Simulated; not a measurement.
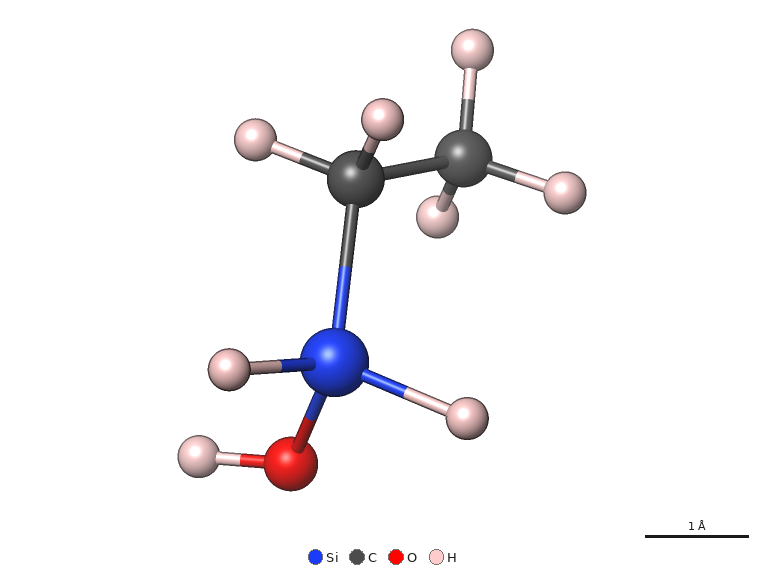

Figure made from data computed with an electronic-structure code.

Rendered structure (ball-and-stick style).

Identify the structure.

Formula C2H8OSi. This geometry has C1 symmetry. Coordination: 1 Si tetrahedral; 2 C tetrahedral; 1 O bent.

Run time: the PBE0-D4/def2-TZVP run behind this (12 atoms in its input) took 74 s (wall time) on 4 threads of Intel Xeon Platinum 8175M. The host was shared, so the time is rough. The program was a development build.
